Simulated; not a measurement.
## Run report: Ti₂₄O₄₇F (charge +1), geometry relaxation (part 1 of 2)

Ti₂₄O₄₇F (defect cell, 72 atoms in the cell, total charge +1), computed with DFT, PBEsol, PAW, plane waves.

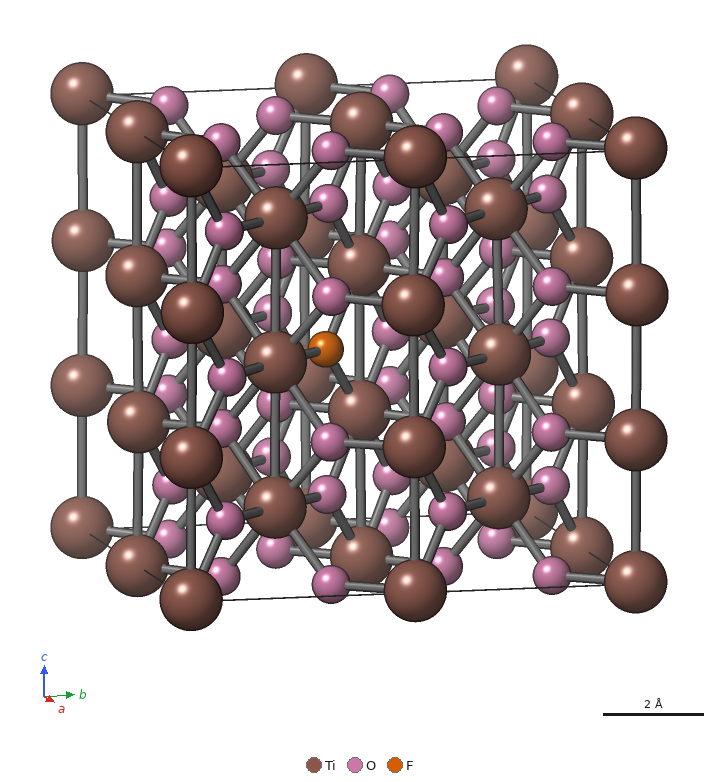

**Figure 1.** The input geometry (ball-and-stick view of the cell of the calculation, seen slightly off an axis).

The input:
```yaml
crystal:
  lattice:
    - [9.182828, 0.000000, 0.000000]
    - [0.000000, 9.182828, 0.000000]
    - [0.000000, 0.000000, 8.816612]
  atoms:
    - { symbol: Ti, position: [0.997177, 0.998538, 0.004722] }
    - { symbol: Ti, position: [0.997294, 0.998966, 0.332131] }
    - { symbol: Ti, position: [0.999459, 0.000836, 0.666597] }
    - { symbol: Ti, position: [0.002487, 0.501716, 0.005604] }
    - { symbol: Ti, position: [0.998235, 0.500293, 0.336682] }
    - { symbol: Ti, position: [0.001596, 0.496955, 0.664476] }
    - { symbol: Ti, position: [0.497712, 0.999919, 0.999917] }
    - { symbol: Ti, position: [0.497072, 0.003490, 0.331038] }
    - { symbol: Ti, position: [0.496744, 0.999546, 0.668176] }
    - { symbol: Ti, position: [0.498684, 0.504476, 0.999492] }
    - { symbol: Ti, position: [0.498296, 0.500081, 0.336281] }
    - { symbol: Ti, position: [0.497661, 0.498968, 0.672533] }
    - { symbol: Ti, position: [0.252764, 0.251214, 0.165110] }
    - { symbol: Ti, position: [0.251321, 0.250285, 0.497611] }
    - { symbol: Ti, position: [0.249296, 0.251996, 0.835326] }
    - { symbol: Ti, position: [0.251061, 0.750535, 0.170641] }
    - { symbol: Ti, position: [0.247563, 0.749206, 0.501340] }
    - { symbol: Ti, position: [0.249073, 0.748001, 0.831682] }
    - { symbol: Ti, position: [0.751520, 0.247647, 0.166810] }
    - { symbol: Ti, position: [0.751672, 0.248234, 0.501252] }
    - { symbol: Ti, position: [0.750488, 0.250185, 0.833232] }
    - { symbol: Ti, position: [0.750047, 0.751053, 0.167860] }
    - { symbol: Ti, position: [0.751422, 0.752561, 0.499015] }
    - { symbol: Ti, position: [0.747474, 0.745841, 0.833596] }
    - { symbol: O, position: [0.153571, 0.155744, 0.997457] }
    - { symbol: O, position: [0.154682, 0.152876, 0.332379] }
    - { symbol: O, position: [0.148387, 0.152788, 0.668140] }
    - { symbol: O, position: [0.155168, 0.651986, 0.003704] }
    - { symbol: O, position: [0.154672, 0.653077, 0.331536] }
    - { symbol: O, position: [0.152834, 0.652839, 0.666352] }
    - { symbol: O, position: [0.651375, 0.151099, 0.994301] }
    - { symbol: O, position: [0.654171, 0.153006, 0.336082] }
    - { symbol: O, position: [0.650464, 0.153882, 0.667529] }
    - { symbol: O, position: [0.653572, 0.650599, 0.997454] }
    - { symbol: O, position: [0.653929, 0.656983, 0.330926] }
    - { symbol: O, position: [0.650032, 0.653879, 0.663151] }
    - { symbol: O, position: [0.349169, 0.347811, 0.998692] }
    - { symbol: O, position: [0.347126, 0.348660, 0.334357] }
    - { symbol: O, position: [0.349503, 0.349869, 0.665602] }
    - { symbol: O, position: [0.348110, 0.845713, 0.000429] }
    - { symbol: O, position: [0.352252, 0.845710, 0.333052] }
    - { symbol: O, position: [0.347522, 0.848821, 0.668117] }
    - { symbol: O, position: [0.850476, 0.349570, 0.000651] }
    - { symbol: O, position: [0.849744, 0.347703, 0.328681] }
    - { symbol: O, position: [0.850887, 0.350720, 0.664540] }
    - { symbol: O, position: [0.849507, 0.846716, 0.000994] }
    - { symbol: O, position: [0.846088, 0.845696, 0.330641] }
    - { symbol: O, position: [0.848005, 0.847452, 0.667188] }
    - { symbol: O, position: [0.097631, 0.399838, 0.168048] }
    - { symbol: O, position: [0.096730, 0.402874, 0.498861] }
    - { symbol: O, position: [0.094617, 0.398567, 0.829982] }
    - { symbol: O, position: [0.098390, 0.905277, 0.167471] }
    - { symbol: O, position: [0.100493, 0.902967, 0.496081] }
    - { symbol: O, position: [0.102726, 0.903563, 0.834333] }
    - { symbol: O, position: [0.596153, 0.402707, 0.163765] }
    - { symbol: O, position: [0.599995, 0.405035, 0.835358] }
    - { symbol: O, position: [0.597764, 0.904585, 0.164204] }
    - { symbol: O, position: [0.598963, 0.904660, 0.504761] }
    - { symbol: O, position: [0.596559, 0.897756, 0.836049] }
    - { symbol: O, position: [0.399247, 0.101679, 0.165180] }
    - { symbol: O, position: [0.403476, 0.098680, 0.501745] }
    - { symbol: O, position: [0.399816, 0.095159, 0.828801] }
    - { symbol: O, position: [0.404251, 0.596320, 0.167163] }
    - { symbol: O, position: [0.403032, 0.594506, 0.500173] }
    - { symbol: O, position: [0.402704, 0.596624, 0.834222] }
    - { symbol: O, position: [0.905185, 0.098185, 0.167374] }
    - { symbol: O, position: [0.906608, 0.101688, 0.497801] }
    - { symbol: O, position: [0.902223, 0.096694, 0.834433] }
    - { symbol: O, position: [0.901243, 0.599137, 0.167136] }
    - { symbol: O, position: [0.902585, 0.600012, 0.500479] }
    - { symbol: O, position: [0.904692, 0.600473, 0.829132] }
    - { symbol: F, position: [0.596862, 0.399278, 0.498670] }
  symmetry: { detect: false }
kpoints:
  mp_grid: { grid: [1, 1, 1], shift: [0.25, 0.25, 0.25] }
hamiltonian:
  xc: pbesol
total_charge: 1
scf:
  occupations: { method: fermi_dirac, width: 0.01 }
relax:
  f_tol: 0.03
  max_steps: 80
  escape_saddle: false
  adjacent_minimum: "off"
output:
  forces: true
  eigenvalues: true
  populations: true
  charged_corrections: { epsilon: 100 }
```

Machine: 8 threads of Intel Xeon, 18 GiB of memory available, shared host.

Launched with:
```bash
dft run in.yaml --threads 8 --pin off --max-ram 17100MiB --runs-dir r --events-out ev --progress --plain
```

Output:
```
Pseudopotentials: kind: paw
Functional definition: PBEsol
  exchange = pbesol_x
  correlation = pbesol_c
Crystal: 72 atoms, lattice volume = 743.455 Å³
Basis set: ecut = 420 eV, 14577 PW (Γ), exchange–correlation on 128×128×120 points (8 copies of the dense FFT grid, shifted against one another)
Bands: 360, of which v1, the nominal top of the filled ones, is band 288 counted from 1 (287 counted from 0)
Symmetry: 1 space group operations
k-points: 1
Non-local potential: Ti, projectors of the file, l = 0: 3, l = 1: 2, l = 2: 3, l = 3: 1
Non-local potential: O, projectors of the file, l = 0: 2, l = 1: 2, l = 2: 1
Non-local potential: F, projectors of the file, l = 0: 2, l = 1: 2, l = 2: 1
PAW form: soft (Blöchl's): semilocal exchange-correlation on the pseudo side does not see the compensation charge
PAW frozen core: Ti, regenerated for the run's functional, and the local potential with it (the file was generated under x = pbe(κ = 0.804, μ = 0.2195149727645171), c = pbe(β = 0.06672455060314922))
PAW frozen core: O, regenerated for the run's functional, and the local potential with it (the file was generated under x = pbe(κ = 0.804, μ = 0.2195149727645171), c = pbe(β = 0.06672455060314922))
PAW frozen core: F, regenerated for the run's functional, and the local potential with it (the file was generated under x = pbe(κ = 0.804, μ = 0.2195149727645171), c = pbe(β = 0.06672455060314922))
PAW one-centre angular grid: Ti, 590 points (default); XC on 64 Gauss nodes
PAW one-centre angular grid: O, 110 points (default); XC on 64 Gauss nodes
PAW one-centre angular grid: F, 110 points (default); XC on 64 Gauss nodes
Initial density: superposition of atomic densities (neutral atoms scaled as one to the charged cell's electrons: chi_scale 0, normalization atom), corrected by the library's trained network
Initial wavefunctions: pseudopotential atomic-orbital guess
Functional: x = pbesol(κ = 0.804, μ = 0.12345679012345678), c = pbesol(β = 0.046)
SCF iter   1: F=—  HF=-86645.454565 eV  |F-HF|=—  |Δ(HF+E_count)|=         —  Δρ=1.90e-2  dr2=2.50e0  ethr=1.77e-3  ⟨swp⟩=4.0  Hψ=1296  notcnv=0  defer=22
preconditioner: auto → Resta (q_TF=auto, 2.615 Å⁻¹)  ε∞=9.0  [insulator: Δε(μ)=1.814 eV  Ē_g=9.419 eV  σ=0.010 eV  W_gap=1.00  n_scr=234 (ndim 8)  ℏωp=26.7 eV  f_vac=0.018  D(μ)=0.00/eV (n_scr^D=0)  ε∞_Penn≈9.0]
SCF iter   2: F=—  HF=-86645.096890 eV  |F-HF|=—  |Δ(HF+E_count)|=   3.58e-1  Δρ=9.70e-3  dr2=6.13e-1  ethr=4.34e-4  ⟨swp⟩=2.0  Hψ=563  notcnv=0  defer=64
SCF iter   3: F=—  HF=-86644.992768 eV  |F-HF|=—  |Δ(HF+E_count)|=   1.04e-1  Δρ=2.27e-3  dr2=2.73e-2  ethr=1.06e-4  ⟨swp⟩=3.0  Hψ=447  notcnv=0  defer=64
SCF iter   4: F=—  HF=-86644.991884 eV  |F-HF|=—  |Δ(HF+E_count)|=   8.84e-4  Δρ=6.17e-4  dr2=2.43e-3  ethr=4.74e-6  ⟨swp⟩=3.0  Hψ=597  notcnv=0  defer=64
SCF iter   5: F=—  HF=-86644.992213 eV  |F-HF|=—  |Δ(HF+E_count)|=   3.28e-4  Δρ=4.49e-4  dr2=1.52e-3  ethr=4.22e-7  ⟨swp⟩=2.0  Hψ=588  notcnv=0  defer=64
SCF iter   6: F=—  HF=-86644.992033 eV  |F-HF|=—  |Δ(HF+E_count)|=   1.79e-4  Δρ=1.17e-4  dr2=1.07e-4  ethr=2.64e-7  ⟨swp⟩=2.0  Hψ=563  notcnv=0  defer=64
SCF iter   7: F=-86644.992021 eV  HF=-86644.992023 eV  |F-HF|=2.01e-6  |Δ(HF+E_count)|=   1.06e-5  Δρ=4.41e-5  dr2=1.48e-5  ethr=3.91e-9  ⟨swp⟩=8.0  Hψ=1447  notcnv=0
SCF 1 converged in 7 iterations: F = -86644.992021 eV  dr2 = 1.48e-5
  greatest PAW one-centre occupation: 0.999 electrons in one spin orbital (limit 2), on the Ti atom at site 5 (counted from 0), in its partial waves of l = 0
relax step   1: F+E_penalty+E_count = -86644.99202076 eV  Δ(F+E_penalty+E_count) = +0.000e0 eV  max|allowed force component| = 3.383e0 eV/Å  Δτ_max = 0.0000 Å  (7 SCF iters, dr2 threshold 2.25e-5 eV, accepted)
Initial density: handed on by an earlier stage of this run
Initial wavefunctions: those handed on with the density
iter 1 solved again at ethr=2.26e-5 eV; its pass at ethr=3.10e-3 eV (dr2=1.30e-1 eV) is discarded
SCF iter   1: F=—  HF=-86645.876569 eV  |F-HF|=—  |Δ(HF+E_count)|=         —  Δρ=5.28e-3  dr2=1.34e-1  ethr=2.26e-5  ⟨swp⟩=2.0  Hψ=1046  notcnv=0  defer=66
preconditioner: auto → Resta (q_TF=auto, 2.615 Å⁻¹)  ε∞=8.8  [insulator: Δε(μ)=2.141 eV  Ē_g=9.570 eV  σ=0.010 eV  W_gap=1.00  n_scr=234 (ndim 8)  ℏωp=26.7 eV  f_vac=0.015  D(μ)=0.00/eV (n_scr^D=0)  ε∞_Penn≈8.8]
SCF iter   2: F=—  HF=-86645.856798 eV  |F-HF|=—  |Δ(HF+E_count)|=   1.98e-2  Δρ=2.57e-3  dr2=2.56e-2  ethr=2.26e-5  ⟨swp⟩=5.0  Hψ=568  notcnv=0  defer=66
SCF iter   3: F=—  HF=-86645.854216 eV  |F-HF|=—  |Δ(HF+E_count)|=   2.58e-3  Δρ=1.25e-3  dr2=8.06e-3  ethr=4.44e-6  ⟨swp⟩=2.0  Hψ=510  notcnv=0  defer=66
SCF iter   4: F=—  HF=-86645.853386 eV  |F-HF|=—  |Δ(HF+E_count)|=   8.30e-4  Δρ=3.97e-4  dr2=1.54e-3  ethr=1.40e-6  ⟨swp⟩=2.0  Hψ=492  notcnv=0  defer=66
SCF iter   5: F=—  HF=-86645.853227 eV  |F-HF|=—  |Δ(HF+E_count)|=   1.59e-4  Δρ=1.91e-4  dr2=3.46e-4  ethr=2.68e-7  ⟨swp⟩=2.0  Hψ=492  notcnv=0  defer=66
SCF iter   6: F=—  HF=-86645.853205 eV  |F-HF|=—  |Δ(HF+E_count)|=   2.14e-5  Δρ=1.07e-4  dr2=9.95e-5  ethr=1.74e-8  ⟨swp⟩=8.0  Hψ=1653  notcnv=0
SCF iter   7: F=-86645.853190 eV  HF=-86645.853196 eV  |F-HF|=6.02e-6  |Δ(HF+E_count)|=   9.03e-6  Δρ=3.93e-5  dr2=1.39e-5  ethr=1.73e-8  ⟨swp⟩=6.0  Hψ=1140  notcnv=0
SCF 2 converged in 7 iterations: F = -86645.853190 eV  dr2 = 1.39e-5
  greatest PAW one-centre occupation: 0.999 electrons in one spin orbital (limit 2), on the Ti atom at site 1 (counted from 0), in its partial waves of l = 0
relax step   2: F+E_penalty+E_count = -86645.85319041 eV  Δ(F+E_penalty+E_count) = -8.612e-1 eV  max|allowed force component| = 1.254e0 eV/Å  Δτ_max = 0.0725 Å  (7 SCF iters, dr2 threshold 1.00e-4 eV, accepted)
SCF iter   1: F=—  HF=-86646.244458 eV  |F-HF|=—  |Δ(HF+E_count)|=         —  Δρ=9.32e-3  dr2=4.54e-1  ethr=4.63e-4  ⟨swp⟩=5.0  Hψ=806  notcnv=0  defer=66
preconditioner: auto → Resta (q_TF=auto, 2.615 Å⁻¹)  ε∞=8.8  [insulator: Δε(μ)=2.172 eV  Ē_g=9.565 eV  σ=0.010 eV  W_gap=1.00  n_scr=234 (ndim 8)  ℏωp=26.7 eV  f_vac=0.015  D(μ)=0.00/eV (n_scr^D=0)  ε∞_Penn≈8.8]
relax step   3: F+E_penalty+E_count = -86646.13337631 eV  Δ(F+E_penalty+E_count) = -2.802e-1 eV  max|allowed force component| = 6.780e-1 eV/Å  Δτ_max = 0.1151 Å  (7 SCF iters, dr2 threshold 9.83e-5 eV, accepted)
preconditioner: auto → Resta (q_TF=auto, 2.615 Å⁻¹)  ε∞=8.8  [insulator: Δε(μ)=2.195 eV  Ē_g=9.566 eV  σ=0.010 eV  W_gap=1.00  n_scr=234 (ndim 8)  ℏωp=26.7 eV  f_vac=0.016  D(μ)=0.00/eV (n_scr^D=0)  ε∞_Penn≈8.8]
relax step   4: F+E_penalty+E_count = -86646.16246836 eV  Δ(F+E_penalty+E_count) = -2.909e-2 eV  max|allowed force component| = 3.871e-1 eV/Å  Δτ_max = 0.0990 Å  (7 SCF iters, dr2 threshold 6.32e-5 eV, accepted)
preconditioner: auto → Resta (q_TF=auto, 2.615 Å⁻¹)  ε∞=8.8  [insulator: Δε(μ)=2.211 eV  Ē_g=9.566 eV  σ=0.010 eV  W_gap=1.00  n_scr=234 (ndim 8)  ℏωp=26.7 eV  f_vac=0.016  D(μ)=0.00/eV (n_scr^D=0)  ε∞_Penn≈8.8]
relax step   5: F+E_penalty+E_count = -86646.21336966 eV  Δ(F+E_penalty+E_count) = -5.090e-2 eV  max|allowed force component| = 6.537e-2 eV/Å  Δτ_max = 0.0211 Å  (6 SCF iters, dr2 threshold 4.38e-5 eV, accepted)
preconditioner: auto → Resta (q_TF=auto, 2.615 Å⁻¹)  ε∞=8.8  [insulator: Δε(μ)=2.210 eV  Ē_g=9.564 eV  σ=0.010 eV  W_gap=1.00  n_scr=234 (ndim 8)  ℏωp=26.7 eV  f_vac=0.016  D(μ)=0.00/eV (n_scr^D=0)  ε∞_Penn≈8.8]
relax step   6: F+E_penalty+E_count = -86646.21394083 eV  Δ(F+E_penalty+E_count) = -5.712e-4 eV  max|allowed force component| = 4.316e-2 eV/Å  Δτ_max = 0.0210 Å  (8 SCF iters, accepted)
SCF iter   1: F=—  HF=-86646.215137 eV  |F-HF|=—  |Δ(HF+E_count)|=         —  Δρ=1.31e-3  dr2=5.76e-3  ethr=1.11e-5  ⟨swp⟩=3.0  Hψ=694  notcnv=0  defer=65
preconditioner: auto → Resta (q_TF=auto, 2.615 Å⁻¹)  ε∞=8.8  [insulator: Δε(μ)=2.211 eV  Ē_g=9.564 eV  σ=0.010 eV  W_gap=1.00  n_scr=234 (ndim 8)  ℏωp=26.7 eV  f_vac=0.016  D(μ)=0.00/eV (n_scr^D=0)  ε∞_Penn≈8.8]
SCF iter   2: F=—  HF=-86646.213779 eV  |F-HF|=—  |Δ(HF+E_count)|=   1.36e-3  Δρ=6.90e-4  dr2=1.77e-3  ethr=1.00e-6  ⟨swp⟩=1.0  Hψ=414  notcnv=0  defer=65
SCF iter   3: F=—  HF=-86646.213228 eV  |F-HF|=—  |Δ(HF+E_count)|=   5.51e-4  Δρ=1.70e-4  dr2=2.05e-4  ethr=3.06e-7  ⟨swp⟩=2.0  Hψ=554  notcnv=0  defer=65
SCF iter   4: F=—  HF=-86646.213200 eV  |F-HF|=—  |Δ(HF+E_count)|=   2.84e-5  Δρ=5.93e-5  dr2=2.00e-5  ethr=3.55e-8  ⟨swp⟩=2.0  Hψ=454  notcnv=0  defer=65
SCF iter   5: F=—  HF=-86646.213483 eV  |F-HF|=—  |Δ(HF+E_count)|=   2.83e-4  Δρ=2.56e-5  dr2=4.74e-6  ethr=3.47e-9  ⟨swp⟩=2.0  Hψ=484  notcnv=0  defer=65
SCF iter   6: F=—  HF=-86646.213482 eV  |F-HF|=—  |Δ(HF+E_count)|=   5.87e-7  Δρ=9.10e-6  dr2=5.95e-7  ethr=8.23e-10  ⟨swp⟩=2.0  Hψ=466  notcnv=0  defer=65
SCF iter   7: F=—  HF=-86646.213482 eV  |F-HF|=—  |Δ(HF+E_count)|=   7.28e-8  Δρ=4.28e-6  dr2=1.28e-7  ethr=1.74e-11  ⟨swp⟩=8.0  Hψ=1561  notcnv=0
SCF iter   8: F=-86646.213482 eV  HF=-86646.213482 eV  |F-HF|=3.43e-9  |Δ(HF+E_count)|=   2.55e-8  Δρ=1.74e-6  dr2=2.11e-8  ethr=1.74e-11  ⟨swp⟩=3.0  Hψ=940  notcnv=0
SCF 7 converged in 8 iterations: F = -86646.213482 eV  dr2 = 2.11e-8
relax step   7: F+E_penalty+E_count = -86646.21348212 eV  Δ(F+E_penalty+E_count) = +4.587e-4 eV  max|allowed force component| = 2.435e-2 eV/Å  Δτ_max = 0.0149 Å  (8 SCF iters, rejected (line search))
SCF iter   1: F=—  HF=-86646.215504 eV  |F-HF|=—  |Δ(HF+E_count)|=         —  Δρ=1.14e-3  dr2=4.92e-3  ethr=7.67e-6  ⟨swp⟩=3.0  Hψ=694  notcnv=0  defer=65
SCF iter   2: F=—  HF=-86646.214401 eV  |F-HF|=—  |Δ(HF+E_count)|=   1.10e-3  Δρ=6.00e-4  dr2=1.41e-3  ethr=8.53e-7  ⟨swp⟩=1.0  Hψ=414  notcnv=0  defer=65
SCF iter   3: F=—  HF=-86646.214062 eV  |F-HF|=—  |Δ(HF+E_count)|=   3.39e-4  Δρ=2.56e-4  dr2=4.84e-4  ethr=2.45e-7  ⟨swp⟩=2.0  Hψ=555  notcnv=0  defer=65
SCF iter   4: F=—  HF=-86646.213987 eV  |F-HF|=—  |Δ(HF+E_count)|=   7.58e-5  Δρ=5.68e-5  dr2=1.82e-5  ethr=8.41e-8  ⟨swp⟩=2.0  Hψ=463  notcnv=0  defer=65
SCF iter   5: F=—  HF=-86646.214189 eV  |F-HF|=—  |Δ(HF+E_count)|=   2.02e-4  Δρ=3.25e-5  dr2=7.23e-6  ethr=3.16e-9  ⟨swp⟩=2.0  Hψ=486  notcnv=0  defer=65
SCF iter   6: F=—  HF=-86646.214188 eV  |F-HF|=—  |Δ(HF+E_count)|=   9.16e-7  Δρ=1.06e-5  dr2=8.41e-7  ethr=1.26e-9  ⟨swp⟩=2.0  Hψ=479  notcnv=0  defer=65
SCF iter   7: F=—  HF=-86646.214188 eV  |F-HF|=—  |Δ(HF+E_count)|=   2.63e-8  Δρ=4.63e-6  dr2=1.54e-7  ethr=1.46e-10  ⟨swp⟩=2.0  Hψ=439  notcnv=0  defer=65
SCF iter   8: F=-86646.214188 eV  HF=-86646.214188 eV  |F-HF|=2.21e-8  |Δ(HF+E_count)|=   4.76e-8  Δρ=2.42e-6  dr2=4.48e-8  ethr=1.74e-11  ⟨swp⟩=7.0  Hψ=1349  notcnv=0
SCF 8 converged in 8 iterations: F = -86646.214188 eV  dr2 = 4.48e-8
relax step   8: F+E_penalty+E_count = -86646.21418773 eV  Δ(F+E_penalty+E_count) = -2.469e-4 eV  max|allowed force component| = 2.487e-2 eV/Å  Δτ_max = 0.0072 Å  (8 SCF iters, accepted)
```

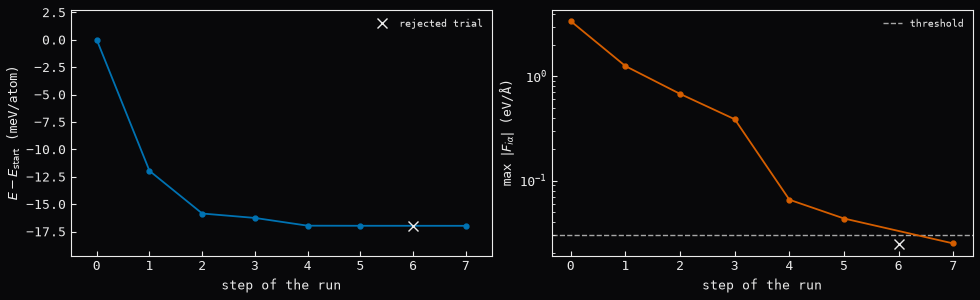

**Figure 2.** Progress of the relaxation, step by step (the first geometry is step 0 here and step 1 in the log).

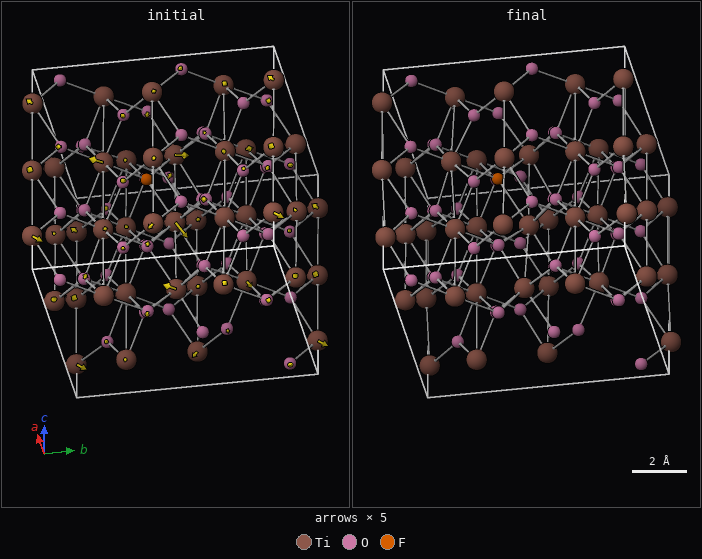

**Figure 3.** Before (left) and after (right) the relaxation, at one scale (ball-and-stick view of the cell of the calculation (origin shifted), seen at an oblique angle). The yellow arrows give the displacements, magnified 5 times. The largest move is that of Ti11, 0.16 Å. By element the largest moves are Ti 0.16 Å, O 0.06 Å, F 0.03 Å. The cell doesn't change. Distances before and after: Ti11–F72 1.930 → 2.103 Å, Ti20–F72 1.986 → 2.125 Å, Ti11–Ti12 2.965 → 3.101 Å, Ti11–O63 1.937 → 1.813 Å. Among the angles that change: Ti11–O64–Ti12 100.5° → 108.2°, Ti11–O55–Ti19 129.0° → 135.7°, Ti11–O64–Ti17 130.7° → 125.9°. After 7 geometry steps the energy has fallen by 17.0 meV per atom. Largest force component: 3.4 eV/Å at the start, 0.025 eV/Å at the end. The line search rejected the trial step at point 6 (counted from 0) and went back. (Atoms are counted from 1 in the order of the input.)
